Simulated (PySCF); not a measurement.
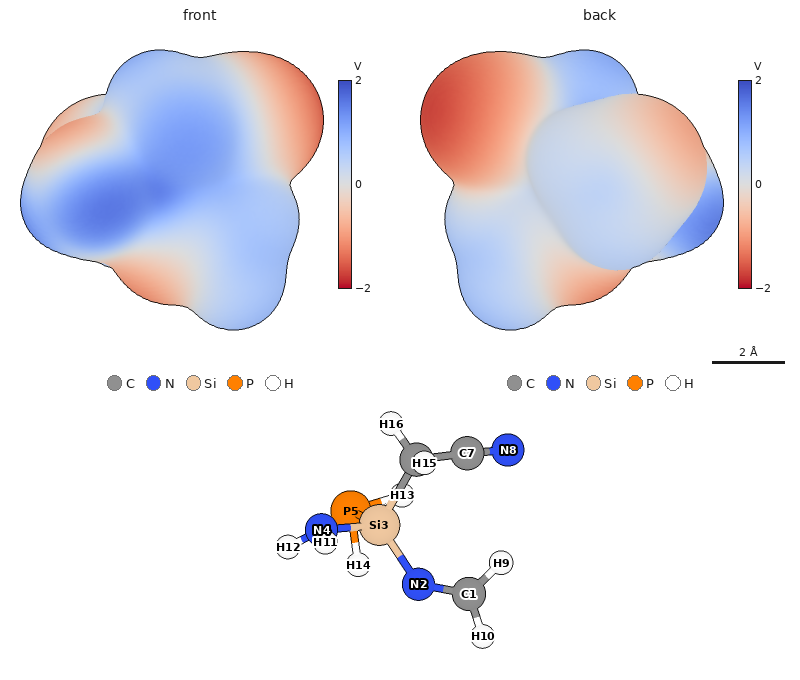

The picture shows: C3H8N3PSi. The molecular electrostatic potential painted on the density surface at 0.001 e/bohr³, seen from the front and from behind; the colour scale runs from red (negative) to blue (positive). The bare structure is drawn below in the same view.

Geometry: GFN2-xTB.

Computed with PBE0/pcSseg-1, SCF density, gas phase, non-relativistic in PySCF.

| atom | x (Å) | y (Å) | z (Å) |
| --- | --- | --- | --- |
| C | -1.1820 | 1.9453 | -0.5524 |
| N | -0.2000 | 1.5521 | 0.1189 |
| Si | 0.4908 | 0.0002 | 0.4504 |
| N | 1.0414 | -0.1006 | 2.0803 |
| P | 2.2735 | -0.3663 | -0.8661 |
| C | -0.7393 | -1.4787 | 0.2568 |
| C | -1.3313 | -1.4486 | -1.0370 |
| N | -1.7820 | -1.3786 | -2.0882 |
| H | -1.8900 | 1.2937 | -1.0675 |
| H | -1.3574 | 3.0146 | -0.6388 |
| H | 0.4229 | 0.1806 | 2.8235 |
| H | 1.9747 | 0.2207 | 2.2772 |
| H | 1.5248 | -0.5615 | -2.0141 |
| H | 2.4839 | 0.9704 | -1.1539 |
| H | -1.5230 | -1.4097 | 1.0108 |
| H | -0.2147 | -2.4248 | 0.3887 |

Q: Which sites attract a positive test charge, and which a negative one?

A: A positive charge is drawn to the negative regions and a negative charge to the positive ones. The most negative region (about −1.7 V) lies over N8, the most positive (about +1.5 V) over Si3 and H11. N8 is a likely acceptor of a hydrogen bond.

Q: How polar is the molecule by this calculation?

A: Its dipole moment is 3.53 D.

Cost: the PBE0/pcSseg-1 NMR shielding run behind this (16 atoms in its input) needed 44 s of wall time on one thread of Arm Neoverse V1, with a peak memory of 0.85 GiB. The host was shared with other jobs, which can slow a run.
